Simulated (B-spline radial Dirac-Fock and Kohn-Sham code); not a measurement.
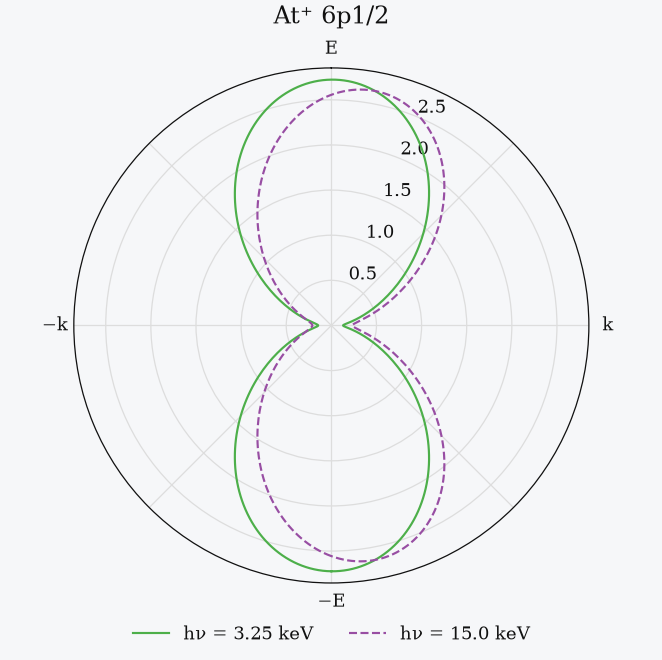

Angular distribution of photoelectrons from P2 (6p1/2) in the plane of the polarisation E (up) and the photon direction k (right), relative to an isotropic one. System: At⁺. Method: a Dirac–Hartree–Slater potential; 1 + βP₂(cos θ) + (δ + γ cos²θ) sin θ cos φ with E1 and E1–E2 terms (computed with a B-spline radial code). Open shells are averaged over j.

**What are β, γ and δ at 15.0 keV?**

β = 1.556, γ = 0.923, δ = 0.012.

**Is the pattern at 15.0 keV symmetric between forward and backward?**

No: 45° forward of E it is 1.6 times the value 45° backward, from the non-dipole terms.
